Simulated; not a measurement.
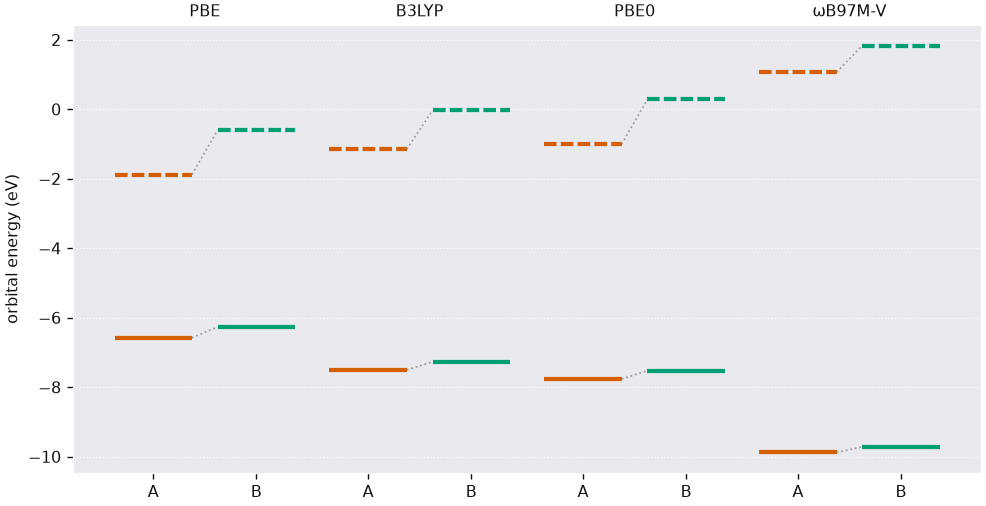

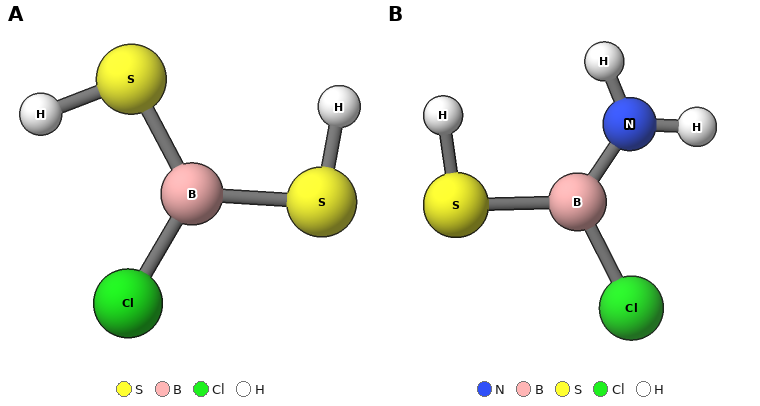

One change: A, BH₂S₂Cl (SMILES SB(S)Cl), becomes B, BNH₃SCl (SMILES NB(S)Cl). SH on B is replaced by NH₂. HOMO (solid) and LUMO (dashed) computed in def2-TZVPP at PBE0-D4/def2-TZVP geometries, both minima by their frequencies, gas phase. Empty levels above zero depend strongly on the basis.

What does the change do to HOMO and LUMO?

Answer. PBE: the HOMO rises by 0.31 eV, the LUMO rises by 1.28 eV, and the separation goes from 4.70 to 5.67 eV. B3LYP: the HOMO rises by 0.24 eV, the LUMO rises by 1.11 eV, and the separation goes from 6.36 to 7.23 eV. PBE0: the HOMO rises by 0.24 eV, the LUMO rises by 1.28 eV, and the separation goes from 6.76 to 7.81 eV. ωB97M-V: the HOMO rises by 0.16 eV, the LUMO rises by 0.76 eV, and the separation goes from 10.95 to 11.55 eV.

Do the functionals agree on the effect?

Answer. They agree on the direction for both levels; the HOMO shift lies between 0.16 and 0.31 eV and the LUMO shift between 0.76 and 1.28 eV, while the separations themselves differ by up to 6.2 eV between functionals.
